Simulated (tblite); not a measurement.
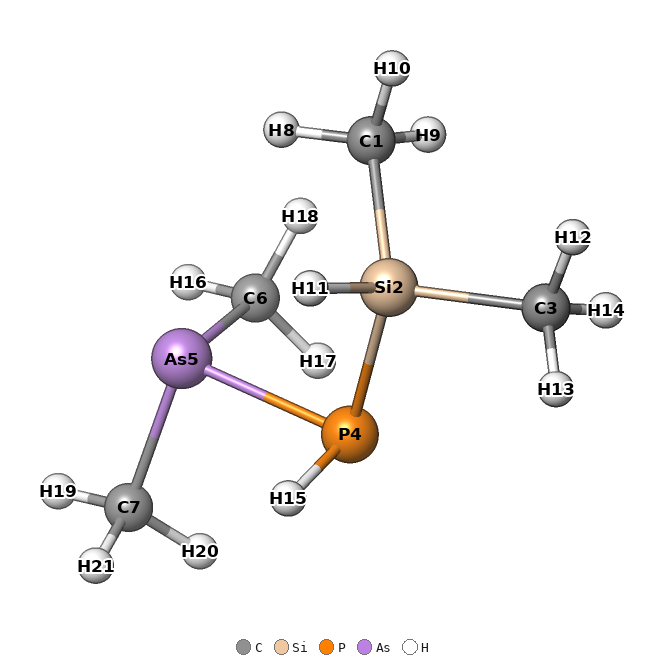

Computed geometry: GFN2-xTB optimisation. A GFN2-xTB frequency run at this geometry shows a minimum.

What is the geometry at Si2?

Si2 has 4 neighbours (C1 at 1.91, C3 at 1.90, P4 at 2.26, H11 at 1.48 Å); the arrangement is tetrahedral.

How are the neighbours of atom 5 arranged?

As5 has 3 neighbours (P4 at 2.31, C6 at 1.98, C7 at 1.98 Å); the arrangement is trigonal pyramidal.

What is the geometry at C7?

C7 has 4 neighbours (As5 at 1.98, H19 at 1.09, H20 at 1.09, H21 at 1.09 Å); the arrangement is tetrahedral.

How are the neighbours of atom 6 arranged?

C6 has 4 neighbours (As5 at 1.98, H16 at 1.09, H17 at 1.09, H18 at 1.09 Å); the arrangement is tetrahedral.

What is the dihedral angle C3–Si2–P4–As5?

165° in size, that is anti.
